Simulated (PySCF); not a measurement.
Single-point calculation of RuH3 (charge +1)

RuH3, charge +1, multiplicity 5, computed with UKS-based PBE0, Ru def2-TZVP with ECP28, H def2-TZVP; non-relativistic Hamiltonian with a scalar-relativistic core potential; density fitting (PySCF 2.14.0).

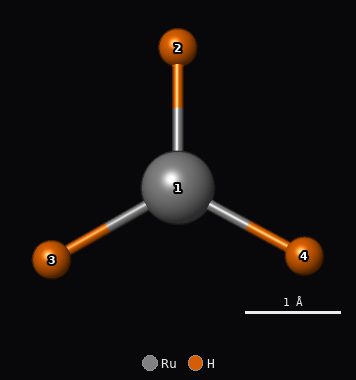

**Figure 1.** The structure as given in the input (ball-and-stick view, seen at a tilt; atoms are numbered from 1 in the order of the input). Sticks mark near contacts.

Input file:
```python
from pyscf import gto, scf, dft
mol = gto.M(atom='''
Ru     0.000000     0.000000     0.000000
H      1.538600     0.000000     0.000000
H     -0.769300     1.332500     0.000000
H     -0.769300    -1.332500     0.000000''',
    basis={'Ru': 'def2-TZVP', 'H': 'def2-TZVP'},
    ecp={'Ru': 'def2-TZVP'},
    charge=1, spin=4)
mf = dft.UKS(mol, xc='PBE0')
mf.grids.atom_grid = (50, 194)
aux = {'Ru': 'def2-universal-JKFIT', 'H': 'def2-universal-JKFIT'}
mf = mf.density_fit(auxbasis=aux)
mf.conv_tol = 1e-08
mf.diis_space = 10
mf.max_cycle = 60
mf.init_guess = 'minao'
mf.verbose = 4
mf.kernel()
```

The script is an equivalent of the set-up of the self-consistent field. The run itself was carried out by a driver, which started from the orbitals of the step before it where there was one and computed the further properties.

Command:
```bash
OMP_NUM_THREADS=2 python axn.py task.json out
```

What the program printed:
```
init E= -88.6639361911228
  beta  nocc = 7  HOMO = -0.746114741068882  LUMO = -0.668703163221643
cycle= 1 E= -96.0602649705173  delta_E= -7.4  |g|= 0.531  |ddm|= 2.82
  alpha nocc = 11  HOMO = -0.385018478617231  LUMO = -0.253809346396267
  beta  nocc = 7  HOMO = -0.525701927676793  LUMO = -0.305603531784396
  HOMO = -0.385018478617  LUMO = -0.305603531784  gap/eV = 2.16099
cycle= 2 E= -95.8193062310863  delta_E= 0.241  |g|= 0.937  |ddm|= 0.834
  alpha nocc = 11  HOMO = -0.479634645028471  LUMO = -0.338924091775353
  beta  nocc = 7  HOMO = -0.654547472520813  LUMO = -0.443921506508609
  HOMO = -0.479634645028  LUMO = -0.443921506509  gap/eV = 0.97180
cycle= 3 E= -96.1781414643232  delta_E= -0.359  |g|= 0.0231  |ddm|= 0.608
  alpha nocc = 11  HOMO = -0.473286481675423  LUMO = -0.331823540400215
  beta  nocc = 7  HOMO = -0.648662925892437  LUMO = -0.431356383741415
  HOMO = -0.473286481675  LUMO = -0.431356383741  gap/eV = 1.14098
cycle= 4 E= -96.1792598602086  delta_E= -0.00112  |g|= 0.0266  |ddm|= 0.0573
  alpha nocc = 11  HOMO = -0.475269698914427  LUMO = -0.334718720569812
  beta  nocc = 7  HOMO = -0.652995390889431  LUMO = -0.437553866033429
  HOMO = -0.475269698914  LUMO = -0.437553866033  gap/eV = 1.02630
cycle= 5 E= -96.1798026079641  delta_E= -0.000543  |g|= 0.00739  |ddm|= 0.0334
  alpha nocc = 11  HOMO = -0.475650932920598  LUMO = -0.336024703546695
  beta  nocc = 7  HOMO = -0.654440128466335  LUMO = -0.439940824072433
  HOMO = -0.475650932921  LUMO = -0.439940824072  gap/eV = 0.97172
cycle= 6 E= -96.1799454080194  delta_E= -0.000143  |g|= 0.00387  |ddm|= 0.0219
  alpha nocc = 11  HOMO = -0.475605919897691  LUMO = -0.336256468943825
  beta  nocc = 7  HOMO = -0.654690922809098  LUMO = -0.439885056015571
  HOMO = -0.475605919898  LUMO = -0.439885056016  gap/eV = 0.97201
cycle= 7 E= -96.1799786663231  delta_E= -3.33e-05  |g|= 0.00183  |ddm|= 0.00967
  alpha nocc = 11  HOMO = -0.475402654204967  LUMO = -0.336226048788515
  beta  nocc = 7  HOMO = -0.654469830808957  LUMO = -0.43984019992482
  HOMO = -0.475402654205  LUMO = -0.439840199925  gap/eV = 0.96770
cycle= 8 E= -96.1799880939246  delta_E= -9.43e-06  |g|= 0.00062  |ddm|= 0.00619
  alpha nocc = 11  HOMO = -0.475470824695535  LUMO = -0.336258714420198
  beta  nocc = 7  HOMO = -0.65454495119594  LUMO = -0.439819475835646
  HOMO = -0.475470824696  LUMO = -0.439819475836  gap/eV = 0.97012
cycle= 9 E= -96.1799891282719  delta_E= -1.03e-06  |g|= 0.000214  |ddm|= 0.00195
  alpha nocc = 11  HOMO = -0.475490086100101  LUMO = -0.336236683572174
  beta  nocc = 7  HOMO = -0.654508047943203  LUMO = -0.439785739780149
  HOMO = -0.4754900861  LUMO = -0.43978573978  gap/eV = 0.97156
cycle= 10 E= -96.1799893319719  delta_E= -2.04e-07  |g|= 5.74e-05  |ddm|= 0.00102
  alpha nocc = 11  HOMO = -0.475491305193023  LUMO = -0.336219270916164
  beta  nocc = 7  HOMO = -0.654482385207279  LUMO = -0.439773437545478
  HOMO = -0.475491305193  LUMO = -0.439773437545  gap/eV = 0.97193
cycle= 11 E= -96.1799893473728  delta_E= -1.54e-08  |g|= 1.1e-05  |ddm|= 0.000309
  alpha nocc = 11  HOMO = -0.475493331490529  LUMO = -0.336220217292861
  beta  nocc = 7  HOMO = -0.654481725259764  LUMO = -0.439775548366045
  HOMO = -0.475493331491  LUMO = -0.439775548366  gap/eV = 0.97193
cycle= 12 E= -96.1799893477171  delta_E= -3.44e-10  |g|= 1.9e-06  |ddm|= 4.67e-05
  alpha nocc = 11  HOMO = -0.475493523380839  LUMO = -0.336220586074492
  beta  nocc = 7  HOMO = -0.654482221543701  LUMO = -0.439775975546708
  HOMO = -0.475493523381  LUMO = -0.439775975547  gap/eV = 0.97192
```

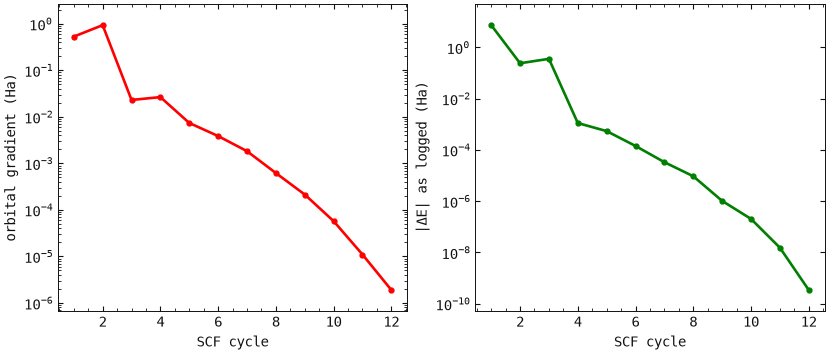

**Figure 2.** Convergence of the self-consistent field: orbital gradient and size of the energy change against the SCF cycle. The residual falls almost steadily, with no more than small rises.

```
Extra cycle  E= -96.179989347718  delta_E= -9.38e-13  |g|= 2.74e-06  |ddm|= 3.61e-06
converged SCF energy = -96.179989347718  <S^2> = 6.0181487  2S+1 = 5.0072542
```

Summary:

- outcome: converged
- SCF energy: −96.179989 hartree
- hardware: 2 threads of Intel Xeon (Granite Rapids), 32 GiB of memory available, shared host
- wall time: 5.3 s (CPU time 10 s)
- peak memory: 0.34 GiB
